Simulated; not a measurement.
# Structure of AlGa₃N₄

AlGa₃N₄ in the monoclinic space group Pm, with a = 5.097 Å, b = 3.136 Å, c = 5.427 Å and β = 90.0°. The picture shows the structure after relaxing cell and atoms with LDA.

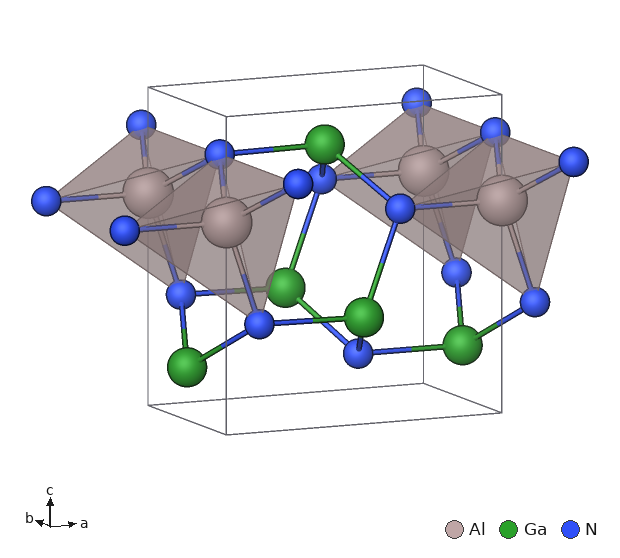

The Al atoms sit inside the shaded polyhedra. The frame is the conventional cell. Atoms beyond the cell are drawn where they complete the neighbours of those inside.

Each Al has four N neighbours, 1.88–1.89 Å away, at the corners of a tetrahedron. Each Ga has four N neighbours, 1.92–1.94 Å away, at the corners of a tetrahedron. The AlN₄ tetrahedra share corners with one another. The GaN₄ tetrahedra share corners with one another. The bonds link all atoms into one three-dimensional net.

The conventional cell holds 1 formula unit in 86.8 Å³, which makes a density of 5.59 g/cm³. The structure was constructed for the calculation and doesn't come from an experiment.

Measured cost: 15 s on 4 threads of Arm Neoverse V1, shared host (cell relaxation, LDA, AlGa3N4, 8 atoms, k-mesh 8×5×5, cutoff 420 eV).
